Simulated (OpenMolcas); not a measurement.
**Single-point calculation of C$_{2}$H$_{3}$N (part 1 of 4)**

- system: C$_{2}$H$_{3}$N
- method: MC-PDFT (ftBLYP)/ANO-RCC-VTZP, DKH2 (OpenMolcas 26.06)

The geometry comes from this level: GFN2-xTB.

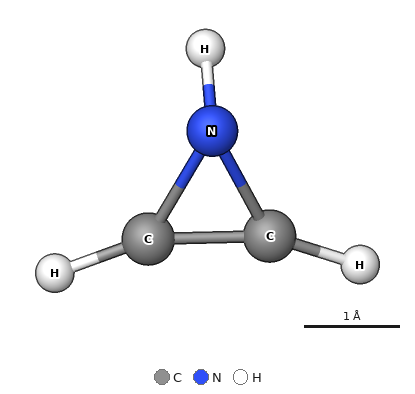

Fig. 1: The input geometry (ball-and-stick view, seen at a tilt). Bond lengths as drawn: C–C 1.28 Å, C–H 1.06 Å, C–N 1.49 Å and H–N 1.03 Å.

**Input file**
```
* C2H3N MC-PDFT
>>> EXPORT MOLCAS_PRINT=2

&GATEWAY
 Coord
 geom.xyz
 Basis
 ANO-RCC-VTZP
 Group
 NoSym
 RICD

&SEWARD
 GridInput
 Grid=UltraFine
 End of Grid

&RASSCF
 FileOrb
 $CurrDir/step2.RasOrb
 Spin
 1
 Nactel
 6 0 0
 Inactive
 8
 Ras2
 6
 OrbListing
 NoCore

&MCPDFT
 KSDFT
 FT:BLYP
```

**File geom.xyz**
```
6

C     -0.713540    -0.147060    -0.231710
C      0.537120    -0.166430    -0.514970
N      0.133220     0.807160     0.531940
H     -1.723810    -0.460070    -0.267550
H      1.422550    -0.488880    -0.996030
H      0.344460     0.455280     1.478310
```

Command:
```bash
export MOLCAS_MEM=1860
pymolcas step3.input > step3.log
```

**Output**
```
--- Start Module: gateway ---

                                              &GATEWAY

                       available to each process: 1.9 GB of memory, 1 thread

++    Symmetry information:
      ---------------------

                    Character Table for C1

                             E
                    a        1  x, y, xy, Rz, z, xz, Ry, yz, Rx, I
--

++    Basis set information:
      ----------------------

      Basis set label: C.ANO-RCC...4S3P2D1F.

      Electronic valence basis set:
      ------------------
      Associated Effective Charge   6.000000 au
      Associated Actual Charge      6.000000 au
      Nuclear Model: Point charge

      Shell  nPrim  nBasis  Cartesian Spherical Contaminant
         s      14       4        X
         p       9       3        X
         d       4       2                 X
         f       3       1                 X

      Basis set label: N.ANO-RCC...4S3P2D1F.

      Electronic valence basis set:
      ------------------
      Associated Effective Charge   7.000000 au
      Associated Actual Charge      7.000000 au
      Nuclear Model: Point charge

      Shell  nPrim  nBasis  Cartesian Spherical Contaminant
         s      14       4        X
         p       9       3        X
         d       4       2                 X
         f       3       1                 X

      Basis set label: H.ANO-RCC...3S2P1D.

      Electronic valence basis set:
      ------------------
      Associated Effective Charge   1.000000 au
      Associated Actual Charge      1.000000 au
      Nuclear Model: Point charge

      Shell  nPrim  nBasis  Cartesian Spherical Contaminant
         s       8       3        X
         p       4       2        X
         d       3       1                 X
--

++    Molecular structure info:
      -------------------------

                    ************************************************
                    **** Cartesian Coordinates / bohr, angstrom ****
                    ************************************************

     Center  Label                x              y              z                     x              y              z
        1      C1              -1.348395      -0.277903      -0.437868             -0.713540      -0.147060      -0.231710
        2      C2               1.015010      -0.314507      -0.973152              0.537120      -0.166430      -0.514970
        3      N3               0.251749       1.525311       1.005221              0.133220       0.807160       0.531940
        4      H4              -3.257529      -0.869406      -0.505596             -1.723810      -0.460070      -0.267550
        5      H5               2.688230      -0.923849      -1.882224              1.422550      -0.488880      -0.996030
        6      H6               0.650935       0.860355       2.793601              0.344460       0.455280       1.478310

                    ***************************************
                    *    InterNuclear Distances / bohr    *
                    ***************************************

               1 C1            2 C2            3 N3            4 H4            5 H5            6 H6
    1 C1       0.000000
    2 C2       2.423541        0.000000
    3 N3       2.809724        2.807394        0.000000
    4 H4       1.999814        4.333717        4.509132        0.000000
    5 H5       4.335637        1.999344        4.502462        6.103287        0.000000
    6 H6       3.966780        3.962484        1.949313        5.399339        5.403452        0.000000

                    *******************************************
                    *    InterNuclear Distances / angstrom    *
                    *******************************************

               1 C1            2 C2            3 N3            4 H4            5 H5            6 H6
    1 C1       0.000000
    2 C2       1.282483        0.000000
    3 N3       1.486842        1.485609        0.000000
    4 H4       1.058256        2.293305        2.386130        0.000000
    5 H5       2.294320        1.058007        2.382600        3.229720        0.000000
    6 H6       2.099130        2.096856        1.031532        2.857207        2.859384        0.000000

                    **************************************
                    *    Valence Bond Angles / degree    *
                    **************************************
                          Atom centers                 Phi
                      2 C2       1 C1       3 N3        64.39
                      2 C2       1 C1       4 H4       156.78
                      3 N3       1 C1       4 H4       138.67
                      1 C1       2 C2       3 N3        64.49
                      1 C1       2 C2       5 H5       157.09
                      3 N3       2 C2       5 H5       138.39
                      1 C1       3 N3       2 C2        51.12
                      1 C1       3 N3       6 H6       111.65
                      2 C2       3 N3       6 H6       111.55

           ***************************************************************
           *              Valence Dihedral Angles / degree               *
           ***************************************************************
                    Atom centers                       Phi1     Phi2     Theta
           3 N3       1 C1       2 C2       5 H5         64.39   157.09   177.61
           4 H4       1 C1       2 C2       5 H5        156.78   157.09     3.41
           2 C2       1 C1       3 N3       6 H6         64.39   111.65  -100.81
           4 H4       1 C1       3 N3       6 H6        138.67   111.65    75.73
           3 N3       2 C2       1 C1       4 H4         64.49   156.78  -174.20
           1 C1       2 C2       3 N3       6 H6         64.49   111.55   101.02
           5 H5       2 C2       3 N3       6 H6        138.39   111.55   -77.58
           2 C2       3 N3       1 C1       4 H4         51.12   138.67   176.54
           1 C1       3 N3       2 C2       5 H5         51.12   138.39  -178.60
--

            Nuclear Potential Energy             63.79151842 au

--- Stop Module: gateway /rc=_RC_ALL_IS_WELL_ ---

--- Start Module: seward ---

                                              &SEWARD

                       available to each process: 1.9 GB of memory, 1 thread

               SEWARD will generate:
                  Multipole Moment integrals up to order  2
                  Kinetic Energy integrals
                  Nuclear Attraction integrals (point charge)
                  One-Electron Hamiltonian integrals
                  Velocity integrals
                  Relativistic Douglas-Kroll-Hess integrals:
                    - Parametrization         : EXP
                    - DKH order of Hamiltonian: 2
                    - DKH order of Properties : 0
                         - multipole moment operators
                         - electric potential operators
                         - contact operators
                  Orbital angular momentum around ( -0.0096   0.3244  -0.0596 )
                  Velocity quadrupole around ( -0.0096   0.3244  -0.0596 )
                  Atomic mean-field integrals
                  RI decomposed two-electron repulsion integrals stored Cholesky style
                   - acCD auxiliary basis
                   - CD Threshold:   1.00E-04

                   Integrals are discarded if absolute value <: 1.00E-14
                   Integral cutoff threshold is set to       <: 1.00E-16

            Nuclear Potential Energy             63.79151842 au

      Basis set specifications :
      Symmetry species         a
      Basis functions          132

--- Stop Module: seward /rc=_RC_ALL_IS_WELL_ ---
--- Module seward spent 3 seconds ---

--- Start Module: rasscf ---

                                              &RASSCF

                       available to each process: 1.9 GB of memory, 1 thread

      Header of the ONEINT file:
      --------------------------

      OrdInt status: non-squared

      Cartesian coordinates in angstrom:
      -----------------------------------------------------
      No.  Label        X            Y            Z
      -----------------------------------------------------
       1   C1        -0.71354000  -0.14706000  -0.23171000
       2   C2         0.53712000  -0.16643000  -0.51497000
       3   N3         0.13322000   0.80716000   0.53194000
       4   H4        -1.72381000  -0.46007000  -0.26755000
       5   H5         1.42255000  -0.48888000  -0.99603000
       6   H6         0.34446000   0.45528000   1.47831000
      -----------------------------------------------------
      Nuclear repulsion energy =   63.79151842

++    Wave function specifications:
      -----------------------------

      Number of closed shell electrons          16
      Number of electrons in active shells       6
      Max number of holes in RAS1 space          0
      Max nr of electrons in RAS3 space          0
      Number of inactive orbitals                8
      Number of active orbitals                  6
      Number of secondary orbitals             118
      Spin quantum number                      0.0
      State symmetry                             1
--

++    Orbital specifications:
      -----------------------

      Symmetry species                           1
                                                 a
      Frozen orbitals                            0
      Inactive orbitals                          8
      Active orbitals                            6
      RAS1 orbitals                              0
      RAS2 orbitals                              6
      RAS3 orbitals                              0
      Secondary orbitals                       118
      Deleted orbitals                           0
      Number of basis functions                132
--

++    CI expansion specifications:
      ----------------------------

      Number of CSFs                           175
      Number of spin combinations              210
      Number of determinants                   400
      Number of root(s) required                 1
      Root chosen for geometry opt.              1
      CI root used                               1

      highest root included in the CI            1
      max. size of the explicit Hamiltonian    175
--

++    Optimization specifications:
      ----------------------------

      RASSCF algorithm: LK RI/DF
      Maximum number of macro iterations       200
      Maximum number of SX iterations          100
      Threshold for RASSCF energy            1.000E-08
      Threshold for max MO rotation          1.000E-01
      Threshold for max BLB element          1.000E-04
      Level shift parameter                  5.000E-01
      Make Quasi-Newton update
--

      The MO-coefficients are taken from the file:
      step2.RasOrb
      Title: RASSCF average (pseudo-natural) orbitals

      Total molecular charge    0.00

      ************************************************************************************************************************
      *                                            Wave function control section                                             *
      ************************************************************************************************************************

                                         RASSCF iterations: Energy and convergence statistics
                                         ----------------------------------------------------

          iter iter root      energy       change     param      element    value   shift minimum  type update hh:mm:ss
 Nr of preliminary CI iterations:   1
        1   1    5    1  -131.95747057    0.00E+00   1.76E-05    6  14 1 -4.50E-06   0.04   0.00    SX    NO    0:00:00
        2   1    5    1  -131.95747057   -5.55E-10   1.04E-05    6  14 1 -1.89E-06   0.04   0.00    SX    NO    0:00:00
        3   1    4    1  -131.95747057   -1.53E-10   6.94E-06    6  14 1 -1.03E-06   0.04   0.00    SX    NO    0:00:00
        4   1    4    1  -131.95747057   -6.68E-11   4.87E-06    5  12 1 -6.27E-07   0.04   0.00    SX    NO    0:00:00
      Convergence after  4 iterations
        5   1    4    1  -131.95747057   -3.60E-11   4.87E-06    5  12 1 -4.59E-07   0.04   0.00    SX    NO    0:00:00

      ************************************************************************************************************************
                                                      Wave function printout:
                       occupation of active orbitals, and spin coupling of open shells (u,d: Spin up or down)
      ************************************************************************************************************************

      Note: transformation to natural orbitals
      has been made, which may change the order of the CSFs.

      printout of CI-coefficients larger than  0.05 for root  1
      energy=    -131.957471
      conf/sym  111111     Coeff  Weight
             1  222000  -0.98294 0.96617
            11  220200   0.09168 0.00840
            31  202020   0.07332 0.00538
            46  022002   0.10527 0.01108

      Natural orbitals and occupation numbers for root  1
      sym 1:   1.970221   1.984586   1.976736   0.022965   0.014516   0.030975

      ************************************************************************************************************************
      *                                                    Final results                                                     *
      ************************************************************************************************************************

++    Final optimization conditions:
      ------------------------------

      Average CI energy                            -131.95747057
      RASSCF energy for state  1                   -131.95747057
      Super-CI energy                                -0.00000000
      RASSCF energy change                           -0.00000000
      Max change in MO coefficients              -5.775E-06
      Max non-diagonal density matrix element     4.867E-06
      Maximum BLB matrix element                 -4.593E-07
      (orbital pair   5,  12 in symmetry   1)
      Norm of electronic gradient            1.897E-06
--

      Final state energy(ies):
      ------------------------

::    RASSCF root number  1 Total energy:   -131.95747057

++    Molecular orbitals:
      -------------------

      Pseudonatural active orbitals and approximate occupation numbers

      Molecular orbitals for symmetry species 1: a

      Orbital                 1         2         3         4         5         6         7         8         9        10
      Energy           -15.5589  -11.2757  -11.2685   -1.1382   -0.7773   -0.7153   -0.4967   -0.4043   -0.5762   -0.7411
      Occ. No.           2.0000    2.0000    2.0000    2.0000    2.0000    2.0000    2.0000    2.0000    1.9702    1.9846
```

Run time: the OpenMolcas run behind this (6 atoms in its input) needed 15 s of wall time on one thread of Arm Neoverse V2. The host was shared with other jobs, which can slow a run.
